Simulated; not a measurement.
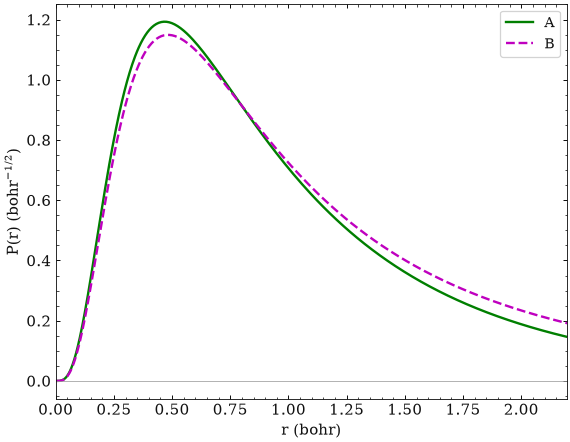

Two nuclei with the same 69 electrons, [Xe] 4f14 6s1 (high spin), were computed: Lu²⁺; Yb⁺. The calculation used the in-house radial solver at this level: scalar-relativistic Kohn-Sham, exchange-only LDA, spin-polarised, spherical densities, finite nucleus.

The plot shows P(r) = r R(r) of the 4f down orbital in both runs (large components where relativistic).

**Assign A and B.**

A is Lu²⁺ (⟨r⟩ = 0.719 bohr, eigenvalue −25.4 eV); B is Yb⁺ (⟨r⟩ = 0.784 bohr, eigenvalue −8.48 eV). The larger nuclear charge pulls the orbital in.

Time and hardware: of two timed runs behind this, the shorter needed 10 s of wall time and the longer 17 s, on one thread (processor not recorded).
